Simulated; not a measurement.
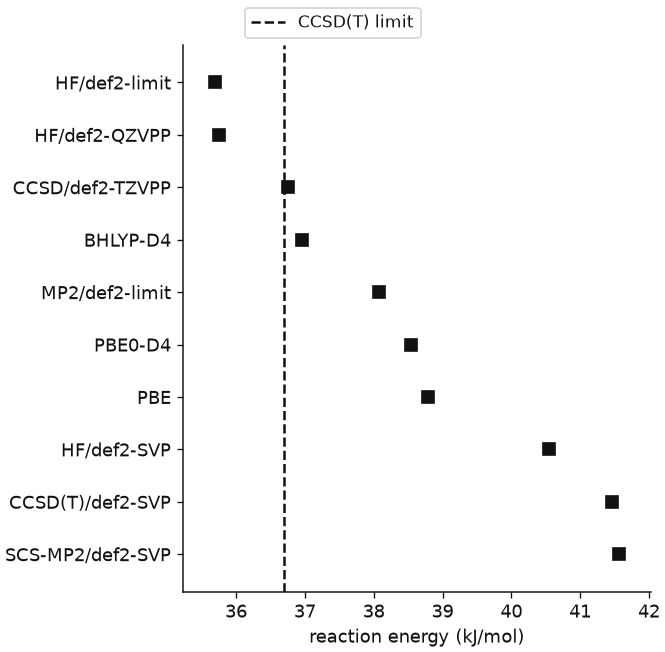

Electronic reaction energy of C₂H₇PSi (P[SiH]1CC1) + C₂H₇ClOSi (C[Si](C)(O)Cl) → C₂H₅ClSi (Cl[SiH]1CC1) + C₂H₉OPSi (C[Si](C)(O)P) (SMILES in brackets) at several levels (functionals in def2-TZVPP unless a basis is named), isolated molecules at PBE0-D4 triple-zeta geometries, minima by their frequencies, no zero-point or thermal terms. The line is frozen-core CCSD(T) at the basis limit (MP2 extrapolated from triple and quadruple zeta, plus CCSD(T) less MP2 in a smaller set). No dispersion term is added to PBE. The distance of CCSD/def2-TZVPP, HF/def2-SVP, CCSD(T)/def2-SVP and SCS-MP2/def2-SVP to the limit includes basis error.

**What do zero-point energy and temperature add?**

Zero-point change −1.8 kJ/mol; at 298.15 K and 1 bar the CCSD(T) limit plus thermal terms gives an enthalpy of reaction of 35.4 and a free energy of 34.0 kJ/mol (harmonic PBE0-D4 modes, ideal gas).

**Give the values.**

| level | kJ/mol | less CCSD(T) limit |
| --- | --- | --- |
| HF/def2-limit | 35.7 | −1.0 |
| HF/def2-QZVPP | 35.7 | −1.0 |
| CCSD/def2-TZVPP | 36.8 | 0.1 |
| BHLYP-D4 | 37.0 | 0.3 |
| MP2/def2-limit | 38.1 | 1.4 |
| PBE0-D4 | 38.5 | 1.8 |
| PBE | 38.8 | 2.1 |
| HF/def2-SVP | 40.5 | 3.8 |
| CCSD(T)/def2-SVP | 41.5 | 4.8 |
| SCS-MP2/def2-SVP | 41.6 | 4.9 |
| CCSD(T) limit | 36.7 | 0.0 |
